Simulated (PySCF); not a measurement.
**C$_{3}$H$_{10}$O$_{2}$Si$_{3}$: density, localisation and related maps**

Input

```
{"job": {"kind": "nmr", "xc": "PBE0", "basis": "pcSseg-1"}, "charge": 0, "multiplicity": 1}
C      0.805343    -1.945685     1.132291
C      0.284444    -1.083460     0.266527
C      1.099890    -0.530037    -0.863468
Si     1.630186     1.273049    -0.507681
O      0.300573     2.127850    -0.139360
Si    -1.304874     1.907515     0.134032
Si    -1.470844    -0.361236     0.450809
O     -2.460233    -0.882135    -0.744870
H      1.817614    -2.313586     1.044074
H      0.237170    -2.325485     1.965381
H      1.978222    -1.152296    -1.042616
H      0.502207    -0.535955    -1.778565
H      2.194048     1.898683    -1.701917
H      2.495780     1.345396     0.667712
H     -1.956634     2.508304    -1.034776
H     -1.562211     2.757146     1.301156
H     -1.978449    -0.871270     1.738245
H     -2.620992    -1.810480    -0.898628
```

Launched as:

```sh
OMP_NUM_THREADS=1 python probes_run.py task.json out
```

Geometry: GFN2-xTB.

Level of theory: PBE0/pcSseg-1, SCF density, gas phase, non-relativistic (PySCF).

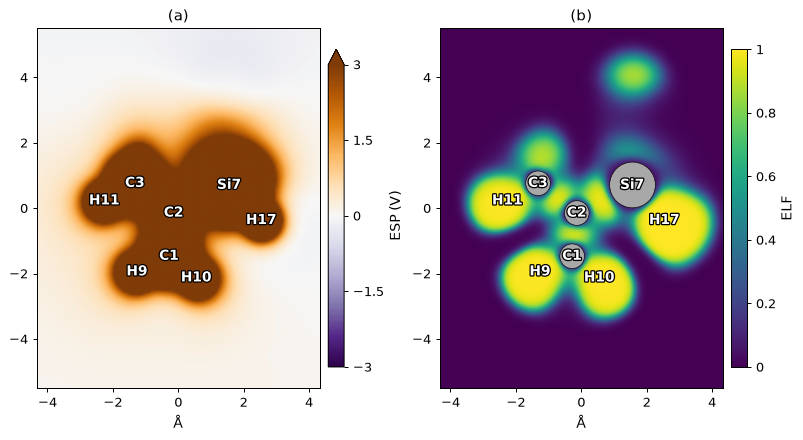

Figure 1. (a) electrostatic potential; (b) ELF on the plane of atoms C1, C2 and Si7. Grey discs cover the atomic cores in the ELF map.

**Read the bonding off the picture.**

The section cuts through C, Si and H sites. C–C (1.33 Å): the ELF peaks at about 0.90 between the atoms: a multiple bond. C–Si (1.91 Å): the ELF peaks at about 0.95 between the atoms, as expected for a covalent bond. C–C (1.50 Å): the ELF peaks at about 0.95 between the atoms (a covalent bond). C–H (1.08 Å): the ELF climbs to about 1 towards the hydrogen, as it does in any bond to H (a covalent bond by its length). The potential has no marked negative region in this plane.

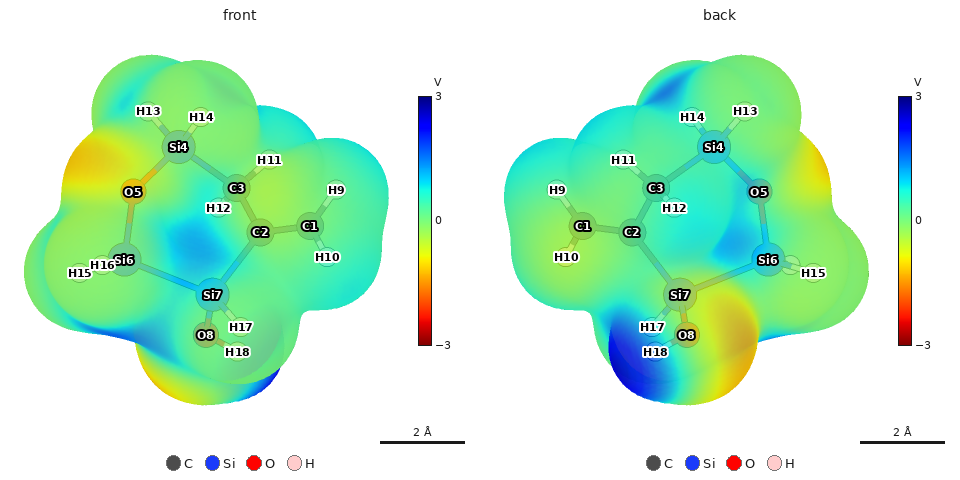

Figure 2. The molecular electrostatic potential painted on the density surface at 0.002 e/bohr³, seen from the front and from behind; the colour scale runs from red (negative) to blue (positive).

**Describe the electrostatic potential map.**

The most negative region (about −1.3 V) lies over O8, the most positive (about +2.5 V) over H18. O8 is a likely acceptor of a hydrogen bond.

The PBE0/pcSseg-1 NMR shielding run behind this (18 atoms in its input) needed 86 s of wall time on one thread of Arm Neoverse N1, with a peak memory of 0.94 GiB. The host was shared with other jobs, which can slow a run.
